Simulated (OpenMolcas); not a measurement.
Multiconfigurational calculation, with input and output: Ce³⁺ complex

- system: Ce³⁺ with 8 ligands (F; cube, 2.51 Å), embedded in SrF2 by model potentials and point charges, whose field is part of the energies.
- method: state-averaged CASSCF, active space 1 electron in the shell 4f, basis ANO-RCC-VDZP on the metal and ANO-RCC-VDZP on the ligands, DKH2 scalar Hamiltonian, spin-orbit coupling by RASSI with atomic mean-field integrals (OpenMolcas)

## Input
```
&GATEWAY
Basis set
Ce.ANO-RCC-VDZP.
Ce1 0.0 0.0 0.0 Angstrom
End of basis
Basis set
F.ANO-RCC-VDZP.
L1 1.449149 1.449149 1.449149 Angstrom
L2 1.449149 1.449149 -1.449149 Angstrom
L3 1.449149 -1.449149 1.449149 Angstrom
L4 1.449149 -1.449149 -1.449149 Angstrom
End of basis
Basis set
Sr.EMB-AIMP.Pascual.0s.0s.ECP.SrF2.
PseudoCharge
* 21 symmetry-unique lattice sites within 7.6 angstrom
End of basis
Basis set
F.EMB-AIMP.Pascual.0s.0s.ECP.SrF2.
PseudoCharge
* 40 symmetry-unique lattice sites within 7.6 angstrom
End of basis
Symmetry
XYZ
AngMom=0.0 0.0 0.0
AMFI
RICD
XField
1348 Angstrom 0
* Evjen-weighted lattice charges
&SEWARD
&RASSCF
FileOrb=start.orb
Symmetry=2
Spin=2
nActEl=1 0 0
Inactive=35 32
Ras2=0 7
CIRoot=7 7 1
SDav=7
CIMx=300
Iter=150 100
PrWF=0.3
OrbListing=Nothing
MaxOrb=0
LevShft=1.0
>>> COPY $Project.JobIph JOB001
&RASSI
NrOfJobIphs=1 7
1 2 3 4 5 6 7
IphNames
JOB001
EJob
SpinOrbit
DIPRint=1.0
SOCoupling=1000.0
Subsets=2
Property=9
'ANGMOM' 1 'ANGMOM' 2 'ANGMOM' 3 'MLTPL  1' 1 'MLTPL  1' 2 'MLTPL  1' 3
'AMFI' 1 'AMFI' 2 'AMFI' 3
SOProperty=3
'ANGMOM' 1 'ANGMOM' 2 'ANGMOM' 3
```

The file start.orb holds starting orbitals from an earlier step. A driver script formed the levels outside the program, from RASSI's spin-orbit matrix and the active-space energies, averaged over the components of each term or state.

Launched with:
```bash
OMP_NUM_THREADS=1 MOLCAS_MEM=2457 MOLCAS_PROJECT=a pymolcas a.inp > a.log  # once for each step of the input, in one work folder
```

## The program's output (extracts)
```
--- SEWARD ---
Basis set label: CE.ANO-RCC...7S6P4D2F1G.

      Electronic valence basis set:
      ------------------
      Associated Effective Charge  58.000000 au
      Associated Actual Charge     58.000000 au
      Nuclear Model: Point charge

      Shell  nPrim  nBasis  Cartesian Spherical Contaminant
         s      25       7        X
         p      22       6        X
         d      15       4                 X
         f      11       2                 X
         g       4       1                 X
                  Relativistic Douglas-Kroll-Hess integrals:
                    - DKH order of Hamiltonian: 2
                    - DKH order of Properties : 0
                  Atomic mean-field integrals
--- RASSCF ---
Wave function specifications:
      -----------------------------

      Number of closed shell electrons         134
      Number of electrons in active shells       1
      Max number of holes in RAS1 space          0
      Max nr of electrons in RAS3 space          0
      Number of inactive orbitals               67
      Number of active orbitals                  7
      Number of secondary orbitals             106
      Spin quantum number                      0.5
      State symmetry                             2
Orbital specifications:
      -----------------------

      Symmetry species                           1   2
                                                ag  au
      Frozen orbitals                            0   0
      Inactive orbitals                         35  32
      Active orbitals                            0   7
      RAS1 orbitals                              0   0
      RAS2 orbitals                              0   7
      RAS3 orbitals                              0   0
      Secondary orbitals                        57  49
      Deleted orbitals                           0   0
      Number of basis functions                 92  88
      Number of CSFs                             7
      Number of root(s) required                 7
      Iter CI   SX   CI       RASSCF       Energy    max ROT     max BLB   max BLB  Level Ln srch  Step   QN
          iter iter root      energy       change     param      element    value   shift minimum  type update
 Nr of preliminary CI iterations:   1
      Total energies have been shifted. Add                -9000.00 au
        1   1    9    0  -651.12173426    0.00E+00  -5.04E-02   14  53 2 -3.08E-01*  0.64   0.00    SX    NO
        2   1    9    0  -651.86146082   -7.40E-01* -1.49E-02   30  36 1 -4.79E-02*  0.76   0.00    SX    NO
        3   1    8    0  -651.91795195   -5.65E-02*  7.32E-03   30  36 1 -2.42E-02*  0.80   0.00    SX    NO
        4   1    8    0  -651.93282545   -1.49E-02* -4.15E-03   30  36 1 -1.39E-02*  0.81   0.00    SX    NO
        5   1    8    0  -651.93762722   -4.80E-03*  5.22E-03   30  36 1 -7.78E-03*  0.82   2.36    LS   YES
        6   1    7    0  -651.94001856   -2.39E-03*  9.30E-04   11  48 2 -4.14E-03*  0.83   1.08    QN   YES
        7   1    7    0  -651.94017468   -1.56E-04*  6.13E-04   11  48 2 -1.76E-03*  0.83   1.67    LS   YES
        8   1    7    0  -651.94020428   -2.96E-05* -4.12E-04   14  53 2 -1.05E-03*  0.83   1.01    QN   YES
        9   1    7    0  -651.94022540   -2.11E-05* -1.89E-04   20  38 1  4.46E-04*  0.83   1.46    LS   YES
       10   1    6    0  -651.94022773   -2.33E-06* -1.27E-04   32  84 1  5.35E-04*  0.83   1.00    QN   YES
       11   1    6    0  -651.94023061   -2.87E-06*  1.03E-04   11  48 2  2.45E-04*  0.83   1.81    LS   YES
       12   1    6    0  -651.94023133   -7.20E-07* -3.51E-05    9  52 2  1.88E-04*  0.83   1.00    QN   YES
       13   1    5    0  -651.94023153   -2.00E-07* -3.95E-05   20  38 1  4.52E-05   0.83   1.33    QN   YES
       14   1    5    0  -651.94023156   -3.62E-08*  1.08E-05   20  38 1  1.78E-05   0.83   1.25    QN   YES
       15   1    4    0  -651.94023157   -4.71E-09  -4.00E-06    9  52 2 -7.62E-06   0.83   1.35    QN   YES
      Convergence after 15 iterations
       16   1    4    0  -651.94023157   -8.88E-10  -4.00E-06   12  49 2 -2.67E-06   0.83   1.35    QN   YES
      Natural orbitals and occupation numbers for root  1
      sym 2:  -0.000000   0.000000   0.000000   0.000000  -0.000000   1.000000   0.000000
      Natural orbitals and occupation numbers for root  2
      sym 2:   1.000000   0.000000   0.000000   0.000000   0.000000   0.000000   0.000000
      Natural orbitals and occupation numbers for root  3
      sym 2:   1.000000   0.000000  -0.000000  -0.000000   0.000000  -0.000000   0.000000
::    RASSCF root number  1 Total energy:  -9651.94121823
::    RASSCF root number  2 Total energy:  -9651.94121823
::    RASSCF root number  3 Total energy:  -9651.94121823
::    RASSCF root number  4 Total energy:  -9651.94107980
::    RASSCF root number  5 Total energy:  -9651.94107980
::    RASSCF root number  6 Total energy:  -9651.94107980
::    RASSCF root number  7 Total energy:  -9651.93472688
--- RASSI ---
SPIN-FREE ENERGIES:
  (Shifted by EMIN (a.u.) =      -9651.9412182300)

 SF State       Relative EMIN(au)   Rel lowest level(eV)    D:o, cm**(-1)

     1             0.0000000000        0.0000000000              0.0000
     2             0.0000000000        0.0000000000              0.0000
     3             0.0000000000        0.0000000000              0.0000
     4             0.0001384272        0.0037667951             30.3813
     5             0.0001384272        0.0037667951             30.3813
     6             0.0001384272        0.0037667951             30.3813
     7             0.0064913485        0.1766385906           1424.6863
     Dipole printing threshold changed to   1.00000000E+00
Eigenvalues of complex Hamiltonian:
   -----------------------------------
  (Shifted by EMIN (a.u.) =      -9651.9412182300)

 SO State       Relative EMIN(au)   Rel lowest level(eV)    D:o, cm**(-1)

     1            -0.0061023665        0.0000000002              0.0000
     2            -0.0061023665        0.0000000000              0.0000
     3            -0.0061023665        0.0000000000              0.0000
     4            -0.0061023665        0.0000000002              0.0000
     5            -0.0042712281        0.0498278126            401.8884
     6            -0.0042712281        0.0498278126            401.8884
     7             0.0047077411        0.2941580116           2372.5444
     8             0.0047077411        0.2941580116           2372.5444
     9             0.0047077411        0.2941580113           2372.5444
    10             0.0047077411        0.2941580113           2372.5444
    11             0.0047566595        0.2954891503           2383.2807
    12             0.0047566595        0.2954891503           2383.2807
    13             0.0092104494        0.4166829465           3360.7746
    14             0.0092104494        0.4166829465           3360.7746
Weights of the five most important spin-orbit-free states for each spin-orbit state.

 SO State  Total energy (au)           Spin-free states, spin, and weights
 -------------------------------------------------------------------------------------------------------
    1        -0.006102       6 0.5  0.3361    5 0.5  0.2752    3 0.5  0.2005    1 0.5  0.1265    2 0.5  0.0367
    2        -0.006102       4 0.5  0.3992    2 0.5  0.2057    5 0.5  0.1490    1 0.5  0.1159    6 0.5  0.0881
    3        -0.006102       4 0.5  0.3957    2 0.5  0.2111    5 0.5  0.1448    1 0.5  0.1123    6 0.5  0.0958
    4        -0.006102       6 0.5  0.3284    5 0.5  0.2794    3 0.5  0.2022    1 0.5  0.1301    2 0.5  0.0314
    5        -0.004271       2 0.5  0.2661    1 0.5  0.2661    3 0.5  0.2661    7 0.5  0.2017    6 0.5  0.0000
    6        -0.004271       2 0.5  0.2661    1 0.5  0.2661    3 0.5  0.2661    7 0.5  0.2017    6 0.5  0.0000
    7         0.004708       3 0.5  0.3242    2 0.5  0.2988    4 0.5  0.1648    5 0.5  0.1078    6 0.5  0.0911
    8         0.004708       3 0.5  0.3341    2 0.5  0.2868    4 0.5  0.1618    5 0.5  0.1131    6 0.5  0.0889
    9         0.004708       1 0.5  0.4106    6 0.5  0.1532    5 0.5  0.1330    2 0.5  0.1250    3 0.5  0.1008
   10         0.004708       1 0.5  0.4091    6 0.5  0.1517    2 0.5  0.1378    5 0.5  0.1311    3 0.5  0.0894
   11         0.004757       6 0.5  0.3333    5 0.5  0.3333    4 0.5  0.3333    3 0.5  0.0000    2 0.5  0.0000
   12         0.004757       6 0.5  0.3333    5 0.5  0.3333    4 0.5  0.3333    3 0.5  0.0000    2 0.5  0.0000
```

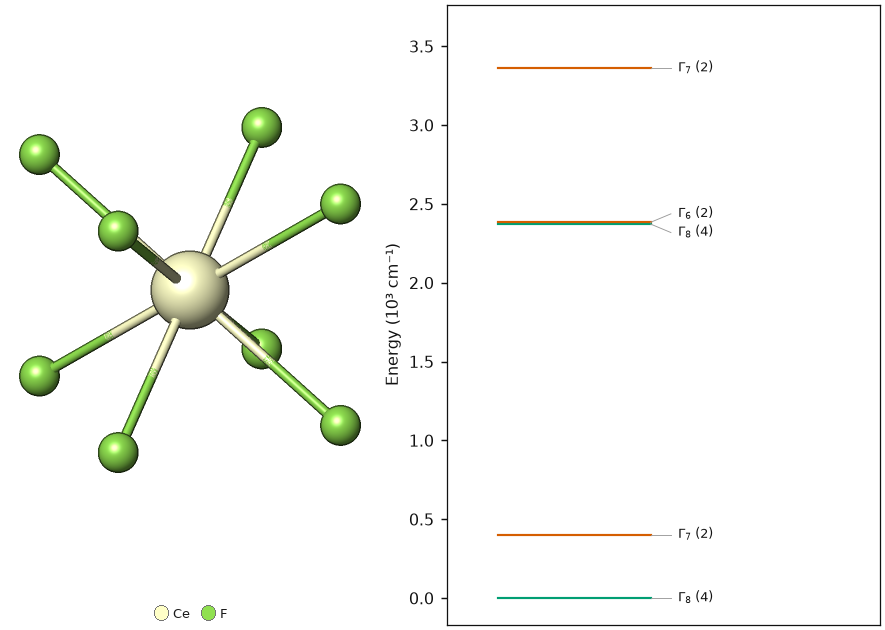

**Figure 1.** Ce³⁺ (4f) as a dopant in SrF₂, a cluster with its 8 nearest F⁻ at 2.510 Å (cube) embedded in model potentials and point charges; the geometry was set, not optimised, and its levels. Labels give the representation in O, Td, D4 or D3 as the site allows (double group for half-integer spin) where it could be assigned and, in brackets, the degeneracy; spin-free states, where drawn, share the zero of the spin-orbit levels. The ground level is Γ₈, 4-fold degenerate, 100 % from states of spin multiplicity 2, effective J = 2.50, with |mJ| = 1/2 the largest share (50 %). The next level lies at 402 cm⁻¹ (Γ₇). The lowest J multiplet spreads over 402 cm⁻¹. The active orbitals hold 99 to 100 % metal character (Löwdin), and the Mulliken charge of the metal is +2.32.

## Results in brief

- outcome: converged
- energy of the lowest spin-free term: −9651.94122 hartree
- energy of the lowest spin-orbit level: −9651.94732 hartree
- largest spread among components of a term: 0.0 cm⁻¹
- hardware: 1 thread of Arm Neoverse V1, 24 GiB of memory available, shared host
- wall time: 23 s
- peak memory: 0.6 GiB

## Notes

Limits: the geometry is set by hand, with no relaxation.
